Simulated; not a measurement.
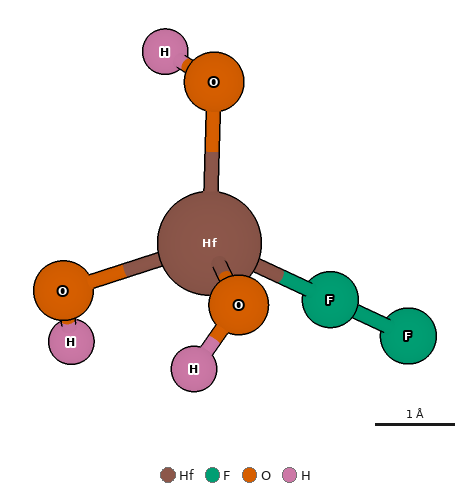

*The starting structure (ball-and-stick view, seen at a tilt). Sticks mark near contacts.*

Bond lengths as drawn: F–F 1.44 Å, F–Hf 2.23 Å, Hf–O 2.07 Å and H–O 1.01 Å.

Geometry relaxation of HfH₃O₃F₂ (part 1 of 2)

The run: geometry relaxation of HfH₃O₃F₂, multiplicity 2. Method and program: UKS PBE/def2-SVP.

The input holds or restrains some coordinates. It belongs to a series of runs on one base structure; here: pulled along the bonds that form and break, towards end B.

Output:
```
The last accepted step is kept in [file] (removed where the run ends without a failure and the disk answers)
Engine: dft, aarch64-unknown-linux-gnu
Functional definition: PBE
  parameter kappa = 0.804
  parameter beta = 0.06672455060314922
  exchange = pbe_x(kappa = kappa, mu = beta*pi^2/3)
  correlation = pbe_c(beta = beta)
1213 factors; their error is unknown
mean field evaluation 1: about -12891.0982 eV, gradient 7.4e1 eV
mean field evaluation 2: about -12529.7311 eV, gradient 2.6e2 eV
mean field evaluation 4: about -12907.9456 eV, gradient 3.0e1 eV
mean field evaluation 8: about -12911.2611 eV, gradient 6.2e-1 eV
mean field evaluation 16: about -12911.1725 eV, gradient 1.9e-2 eV
mean field -12911.17252129 eV, -474.4768386504 hartree, gradient 5.5e-5 eV, S^2 0.751600; 0 other end points of the search recorded, 0 dependent functions left out
the calculation of the forces begins
reference -12911.17260298 eV, -474.4768416523 hartree; 29, 28 occupied and 88, 89 virtual orbitals, 1213 factors
relax step   1: F+E_penalty+E_count = -12911.17252129 eV  Δ(F+E_penalty+E_count) = +0.000e0 eV  max|allowed force component| = 1.300e1 eV/Å  E_restraint = 14.88750000 eV  max|allowed force component, restraints' pulls added| = 2.895e1 eV/Å  Δτ_max = 0.0000 Å  (35 SCF iters, accepted)
  distance F 1 - F 8 = 1.4400 Å
  distance Hf 0 - F 1 = 2.2300 Å
these checks for a lower state are left out or cut short: starts, cluster_reference, orbital_swaps, neighbouring_geometries, increment
1213 factors; their error is unknown
mean field -12910.58156850 eV, -474.4551215359 hartree, gradient 1.0e-5 eV, S^2 0.752467; 0 other end points of the search recorded, 0 dependent functions left out
[... from here on the field's lines of each further geometry are left out, up to the last ...]
relax step   2: F+E_penalty+E_count = -12910.58156850 eV  Δ(F+E_penalty+E_count) = +5.910e-1 eV  max|allowed force component| = 1.072e1 eV/Å  E_restraint = 7.11769421 eV  max|allowed force component, restraints' pulls added| = 1.853e1 eV/Å  Δτ_max = 0.1951 Å  (46 SCF iters, accepted)
relax step   3: F+E_penalty+E_count = -12909.74292471 eV  Δ(F+E_penalty+E_count) = +8.386e-1 eV  max|allowed force component| = 9.302e0 eV/Å  E_restraint = 1.85504297 eV  max|allowed force component, restraints' pulls added| = 8.521e0 eV/Å  Δτ_max = 0.1975 Å  (42 SCF iters, accepted)
relax step   4: F+E_penalty+E_count = -12909.95143181 eV  Δ(F+E_penalty+E_count) = -2.085e-1 eV  max|allowed force component| = 6.442e0 eV/Å  E_restraint = 0.70158704 eV  max|allowed force component, restraints' pulls added| = 1.078e0 eV/Å  Δτ_max = 0.1997 Å  (41 SCF iters, accepted)
relax step   5: F+E_penalty+E_count = -12910.00858004 eV  Δ(F+E_penalty+E_count) = -5.715e-2 eV  max|allowed force component| = 6.748e0 eV/Å  E_restraint = 0.66262285 eV  max|allowed force component, restraints' pulls added| = 6.686e-1 eV/Å  Δτ_max = 0.1527 Å  (39 SCF iters, accepted)
relax step   6: F+E_penalty+E_count = -12910.10232860 eV  Δ(F+E_penalty+E_count) = -9.375e-2 eV  max|allowed force component| = 6.794e0 eV/Å  E_restraint = 0.65046739 eV  max|allowed force component, restraints' pulls added| = 8.749e-1 eV/Å  Δτ_max = 0.1935 Å  (39 SCF iters, accepted)
relax step   7: F+E_penalty+E_count = -12910.36865907 eV  Δ(F+E_penalty+E_count) = -2.663e-1 eV  max|allowed force component| = 5.639e0 eV/Å  E_restraint = 0.94329554 eV  max|allowed force component, restraints' pulls added| = 2.312e0 eV/Å  Δτ_max = 0.1955 Å  (41 SCF iters, rejected (line search))
relax step   8: F+E_penalty+E_count = -12910.15208595 eV  Δ(F+E_penalty+E_count) = -4.976e-2 eV  max|allowed force component| = 6.786e0 eV/Å  E_restraint = 0.65942763 eV  max|allowed force component, restraints' pulls added| = 4.987e-1 eV/Å  Δτ_max = 0.0977 Å  (36 SCF iters, accepted)
relax step   9: F+E_penalty+E_count = -12910.19257767 eV  Δ(F+E_penalty+E_count) = -4.049e-2 eV  max|allowed force component| = 6.760e0 eV/Å  E_restraint = 0.66400678 eV  max|allowed force component, restraints' pulls added| = 2.839e-1 eV/Å  Δτ_max = 0.0998 Å  (35 SCF iters, accepted)
relax step  10: F+E_penalty+E_count = -12910.23278897 eV  Δ(F+E_penalty+E_count) = -4.021e-2 eV  max|allowed force component| = 6.748e0 eV/Å  E_restraint = 0.66627873 eV  max|allowed force component, restraints' pulls added| = 2.200e-1 eV/Å  Δτ_max = 0.1494 Å  (40 SCF iters, accepted)
relax step  11: F+E_penalty+E_count = -12910.27504372 eV  Δ(F+E_penalty+E_count) = -4.225e-2 eV  max|allowed force component| = 6.801e0 eV/Å  E_restraint = 0.67347454 eV  max|allowed force component, restraints' pulls added| = 5.264e-2 eV/Å  Δτ_max = 0.1994 Å  (38 SCF iters, accepted)
relax step  12: F+E_penalty+E_count = -12910.05918955 eV  Δ(F+E_penalty+E_count) = +2.159e-1 eV  max|allowed force component| = 6.800e0 eV/Å  E_restraint = 0.68237664 eV  max|allowed force component, restraints' pulls added| = 2.885e0 eV/Å  Δτ_max = 0.1988 Å  (40 SCF iters, rejected (line search))
relax step  13: F+E_penalty+E_count = -12910.28449083 eV  Δ(F+E_penalty+E_count) = -9.447e-3 eV  max|allowed force component| = 6.670e0 eV/Å  E_restraint = 0.68280994 eV  max|allowed force component, restraints' pulls added| = 3.531e-1 eV/Å  Δτ_max = 0.0654 Å  (35 SCF iters, accepted)
the calculation of the forces begins
reference -12910.28271100 eV, -474.4441387253 hartree; 29, 28 occupied and 88, 89 virtual orbitals, 1213 factors
relax step  14: F+E_penalty+E_count = -12910.28263577 eV  Δ(F+E_penalty+E_count) = +1.855e-3 eV  max|allowed force component| = 6.774e0 eV/Å  E_restraint = 0.67515690 eV  max|allowed force component, restraints' pulls added| = 1.311e-2 eV/Å  Δτ_max = 0.0544 Å  (35 SCF iters, accepted)
  distance F 1 - F 8 = 1.3517 Å
  distance Hf 0 - F 1 = 3.1656 Å
1213 factors; their error is unknown
mean field evaluation 128: about -12902.9971 eV, gradient 3.9e1 eV
```

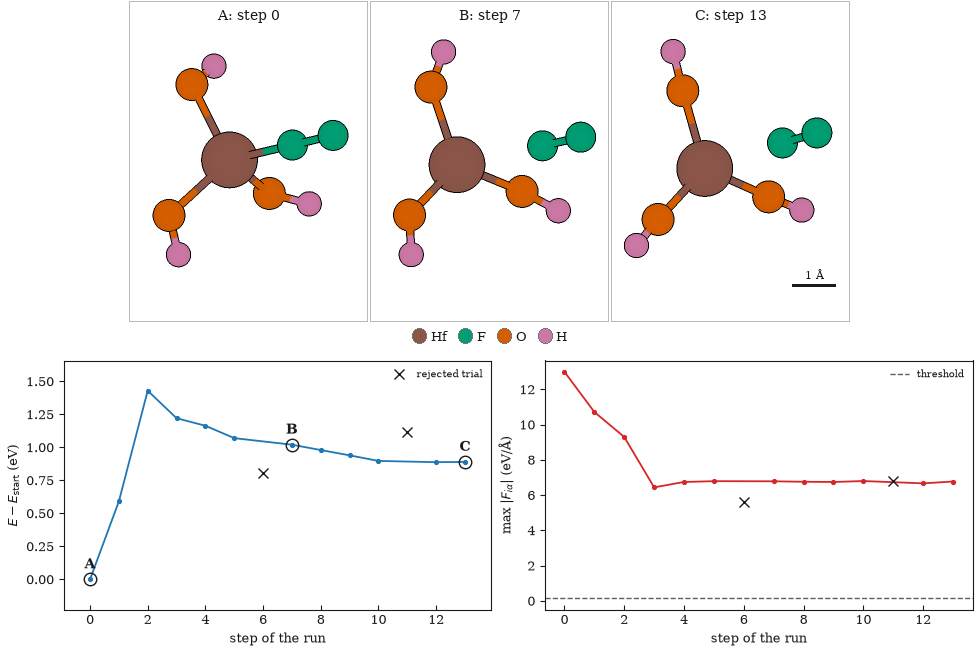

*Frames of the restrained relaxation (ball-and-stick view, seen at a tilt) above the curves, on which the letters mark them (the first geometry is step 0 here and step 1 in the log).*

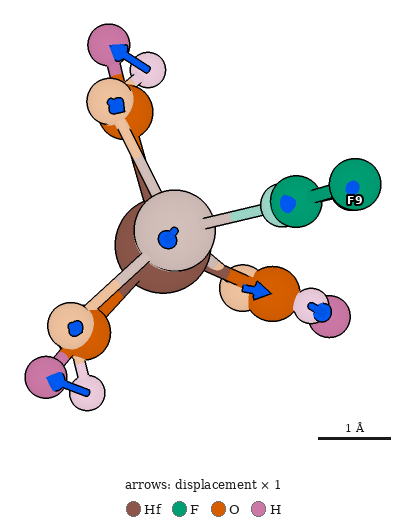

*Start (faint) and end (solid) with the displacements as blue arrows, at true length (ball-and-stick view, seen at a tilt). The two geometries are laid on each other by the best rigid fit.*

The atom that moves furthest after the best rigid fit is H6 (0.86 Å). Largest moves by element: H 0.86 Å, Hf 0.64 Å, O 0.43 Å, F 0.36 Å. Distances before and after: Hf1–F2 2.230 → 3.166 Å, Hf1–O3 2.070 → 1.932 Å, F2–F9 1.440 → 1.352 Å, O3–H4 1.010 → 0.965 Å. Bonds break: Hf1–F2 (2.23 → 3.17 Å). Among the angles that change: Hf1–O3–H4 109.5° → 177.7°, Hf1–O7–H8 109.5° → 177.2°, O3–Hf1–O5 109.5° → 119.9°. Over 13 geometry steps the energy rises by 0.890 eV. The largest force component goes from 13 to 6.8 eV/Å. The line search rejected the trial steps at points 6, 11 (counted from 0) and went back. (Atoms are counted from 1 in the order of the input.)

```
mean field -12910.28263577 eV, -474.4441359607 hartree, gradient 1.2e-5 eV, S^2 0.751905; 2 other end points of the search recorded, 0 dependent functions left out
the calculation of the forces begins
reference -12910.28271100 eV, -474.4441387253 hartree; 29, 28 occupied and 88, 89 virtual orbitals, 1213 factors
Total energy: -12910.28271100 eV, -474.4441387253 hartree
Atom 0 at    -0.154290    -0.249824    -0.563267 Å, force     0.020240     0.038605     0.423997 eV/Å
Atom 1 at    -0.006615     0.044063     2.585192 Å, force    -0.188890    -0.494300    -6.774195 eV/Å
Atom 2 at     1.767126    -0.302407    -0.755057 Å, force    -0.000997     0.001121     0.013111 eV/Å
Atom 3 at     2.729611    -0.337638    -0.813365 Å, force     0.001022     0.004004    -0.007476 eV/Å
Atom 4 at    -1.097501     1.424780    -0.759536 Å, force    -0.002344     0.001566     0.012015 eV/Å
Atom 5 at    -1.592154     2.251438    -0.815978 Å, force     0.005145    -0.001964    -0.007889 eV/Å
Atom 6 at    -1.144039    -1.896928    -0.376093 Å, force    -0.002801    -0.005133     0.008279 eV/Å
Atom 7 at    -1.623597    -2.722667    -0.237315 Å, force    -0.002763    -0.000502    -0.009052 eV/Å
Atom 8 at     0.029458     0.140683     3.932919 Å, force     0.171388     0.456603     6.341208 eV/Å
Dipole moment:    -0.027817    -0.060382    -0.518830 e Å
```

Trajectory as extended XYZ (Å, eV, eV/Å), 14 frames, from step=1 to step=14:
```
9
Properties=species:S:1:pos:R:3:forces:R:3 step=1 energy=-12911.17252
Hf    0.0000    0.0000    0.0000    0.2642   0.3301  -0.4450
F     0.0000    0.0000    2.2300   -0.0438  -0.0445 -12.9982
O     1.9520    0.0000   -0.6893   -1.7680  -1.4313   0.7028
H     2.2684   -0.9521   -0.8060   -0.1944   1.3172   0.0339
O    -0.9750    1.6891   -0.6893   -0.3475  -2.2746   0.5501
H    -1.9328    1.4584   -0.9117    1.2143   0.5439   0.1744
O    -0.9750   -1.6891   -0.6893    0.4378   1.2476   2.1370
H    -1.4296   -2.1548    0.0831    0.4467   0.3339  -1.1333
F     0.0000    0.0000    3.6700   -0.0092  -0.0223  10.9782
9
Properties=species:S:1:pos:R:3:forces:R:3 step=2 energy=-12910.58157
Hf    0.0021    0.0025   -0.1951    0.0449  -0.0183   0.6486
F    -0.0005   -0.0005    2.3456   -0.0242  -0.0231 -10.7185
O     1.9406   -0.0090   -0.6872   -0.7398  -1.0157   0.1629
H     2.2683   -0.9441   -0.8065    0.0272   0.9116  -0.0087
O    -0.9770    1.6744   -0.6880   -0.4818  -1.1762   0.0252
H    -1.9262    1.4629   -0.9115    0.7290   0.5280   0.1003
O    -0.9724   -1.6818   -0.6787    0.1418   0.5902   1.2861
H    -1.4267   -2.1525    0.0766    0.3071   0.2198  -0.8172
F    -0.0001   -0.0003    3.7422   -0.0042  -0.0161   9.3213
9
Properties=species:S:1:pos:R:3:forces:R:3 step=3 energy=-12909.74293
Hf    0.0014   -0.0003   -0.3926   -0.0725  -0.1752   0.4553
F    -0.0015   -0.0016    2.4882   -0.0218  -0.0261  -9.3020
O     1.9396   -0.0197   -0.6927    0.0908  -0.4318  -0.0363
H     2.2760   -0.9360   -0.8083    0.3062   0.3341  -0.0342
O    -0.9850    1.6674   -0.6960   -0.3774  -0.1479  -0.1231
H    -1.9241    1.4746   -0.9118    0.0848   0.4590   0.0201
O    -0.9736   -1.6807   -0.6704   -0.1086  -0.0267   0.6432
H    -1.4246   -2.1517    0.0681    0.0898   0.0103  -0.4492
F    -0.0001   -0.0005    3.8129    0.0086   0.0044   8.8261
9
Properties=species:S:1:pos:R:3:forces:R:3 step=4 energy=-12909.95143
Hf   -0.0214   -0.0521   -0.5841    0.1016   0.0654   0.2480
F    -0.0140   -0.0087    2.5981   -0.1112  -0.1619  -6.4421
O     1.9603   -0.0325   -0.7413   -0.3301  -0.7433  -0.0142
H     2.4381   -0.8986   -0.7861   -0.0936   0.6946   0.0373
O    -0.9885    1.6731   -0.7766   -0.9308  -0.6590  -0.0538
H    -1.9861    1.6343   -0.8478    1.0779   0.3065   0.0924
O    -1.0001   -1.7607   -0.6602    0.2173   0.4642   0.3607
H    -1.4894   -2.2284    0.0418   -0.0291  -0.1090  -0.2085
F     0.0090    0.0252    3.9537    0.0979   0.1426   5.9802
9
Properties=species:S:1:pos:R:3:forces:R:3 step=5 energy=-12910.00858
Hf   -0.0351   -0.1001   -0.6197    0.1247   0.2013   0.1624
F    -0.0544   -0.0157    2.5575   -0.2945  -0.2640  -6.7482
O     1.9277   -0.0270   -0.7934   -0.0351  -0.5836   0.1215
H     2.5052   -0.8211   -0.7217   -0.1105   0.4937  -0.0768
O    -0.9624    1.6283   -0.8251   -0.6686  -0.3188   0.1825
H    -1.9426    1.7154   -0.7259    0.6678   0.1565  -0.1128
O    -0.9925   -1.8064   -0.6193   -0.0191   0.1435   0.4425
H    -1.5501   -2.2605    0.0402    0.0396  -0.0738  -0.2765
F     0.0121    0.0386    3.9050    0.2958   0.2452   6.3055
```

The PBE/def2-SVP relaxation behind this (9 atoms in its input) needed 39 s on 4 threads of Arm Neoverse V1, with a peak memory of 0.21 GiB. Command: `dft run input.yaml --threads 4 --pin off --max-ram 5120MiB --backend cpu --events-out ev --progress --plain --runs-dir out`. The host was shared with other jobs. The program was a development build.
